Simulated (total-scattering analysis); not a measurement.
# Cooling Cu₆₈Ni₃₂: from the melt to an amorphous solid

Shown are three simulated samples of Cu₆₈Ni₃₂ that differ in temperature. The method: classical molecular dynamics, EAM Cu-Ni potential (Onat and Durukanoglu, J. Phys.: Condens. Matter 26, 035404 (2014)). Each curve is an average over some 8 ps. The melt was made from a random start and cooled at 50 K/ps.

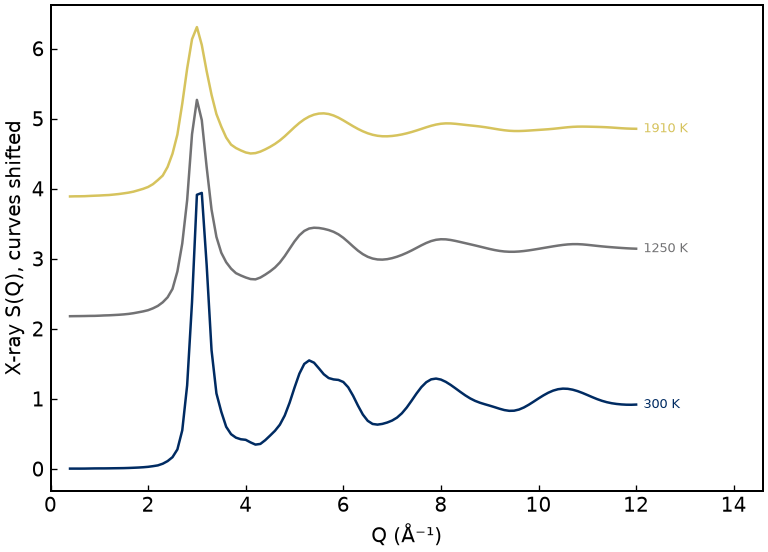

| temperature (K) | density (g/cm³) | highest peak of S(Q) (Å⁻¹) | S there |
| --- | --- | --- | --- |
| 300 | 8.43 | 3.05 | 4.16 |
| 1250 | 7.91 | 3.01 | 3.10 |
| 1910 | 7.54 | 2.99 | 2.45 |

On cooling from 1910 to 300 K the highest peak of S(Q) grows from 2.45 to 4.16: the colder the sample, the sharper its local order. The hottest sample is 10.6 % less dense than the coldest. At 300 K the atoms hardly diffuse any more, yet the curve still looks like a liquid's: broad waves and no sharp lines. That is what marks an amorphous solid. So fast a quench leaves no time for crystals; at ordinary rates they may well form.

Cost of the run (LAMMPS, dynamics of 44897 steps in all, Cu169Ni81, 1000 atoms): 78 s of wall time on 1 thread of Arm Neoverse V2, shared host.
